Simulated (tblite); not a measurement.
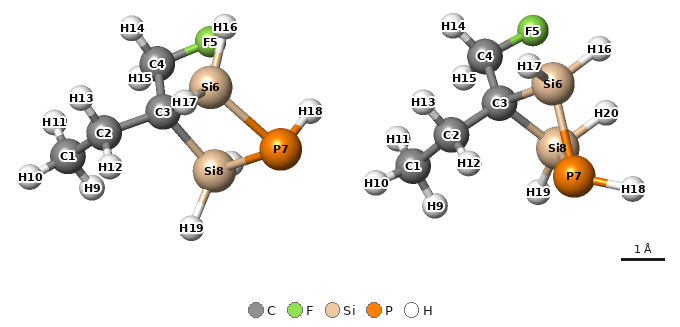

Two geometries of C4H12FPSi2, drawn at one scale. One is the start of a relaxation, the other its converged end. A ball-and-stick model, seen at a tilt.

The calculation used GFN2-xTB geometry optimisation, gas phase (tblite 0.8.0). 

> Which geometry has the lower energy?

The left one is the relaxed one. The largest move after the best rigid fit is that of H18, 2.35 Å. Largest moves by element: H 2.35 Å, P 1.29 Å, F 0.59 Å, Si 0.58 Å, C 0.35 Å. Among the contacts that change: Si6–Si8 2.547 → 2.886 Å, C3–Si8 1.867 → 1.940 Å, C3–Si6 1.885 → 1.943 Å, P7–H18 1.438 → 1.381 Å. Among the angles between lasting bonds that change: Si8–P7–H18 116.3° → 95.2°, Si6–P7–H18 114.5° → 95.0°, Si6–C3–Si8 85.5° → 96.0°. Among other motions, torsion angles change about C3–Si8 by about 55°, Si6–P7 by about 50°, P7–Si8 by about 50°. Over 143 geometry steps the energy falls by 0.959 eV. Cost: 2.4 s on 1 thread of Arm Neoverse N1 (shared host).
